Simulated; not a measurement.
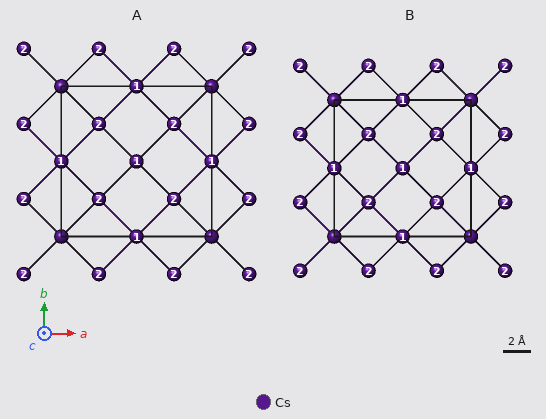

Two geometries of solid Cs (built on the diamond_227 type), drawn at one scale. One is the start of a relaxation, the other its converged end. Style: ball-and-stick. Shown: the conventional cell (4 times the calculation's cell), along the c axis. Lengths and directions refer to the drawn axes.

Level of theory: DFT r2SCAN, scalar-relativistic, plane waves, PAW. Set-up: plane-wave cutoff 500 eV; k-point mesh 10 × 10 × 10; occupations gaussian; smearing width 0.1 eV; no spin polarisation; cell and atoms relaxed; force threshold 0.01 eV/Å; at most 80 steps.

Q: Which of the two is the end point?

A: Structure A is the relaxed one. Case: diamond type (Fd-3m, No. 227). Over 3 accepted moves (4 points after the start) the energy falls by 16.1 meV per atom. All forces vanish by symmetry, so only the cell relaxes. The pressure goes from 0.12 to 0.00 GPa. At 1 point the geometry stayed and the basis and grid were re-selected for the new cell (energy shift of 0.1 meV per atom at most each time). No atom moves by more than 0.005 Å relative to the cell. The drawn cell changes as follows: a = b = c 10.401 → 11.438 Å (+10.0 %); the volume changes by +33.0 %. Some distances before and after: Cs1–Cs2 4.504 → 4.953 Å. The space group stays Fd-3m (No. 227).

The r2SCAN cell relaxation behind this (2 atoms in its input) took 3.1 min of wall time on one thread (processor not recorded). The program was a development build.
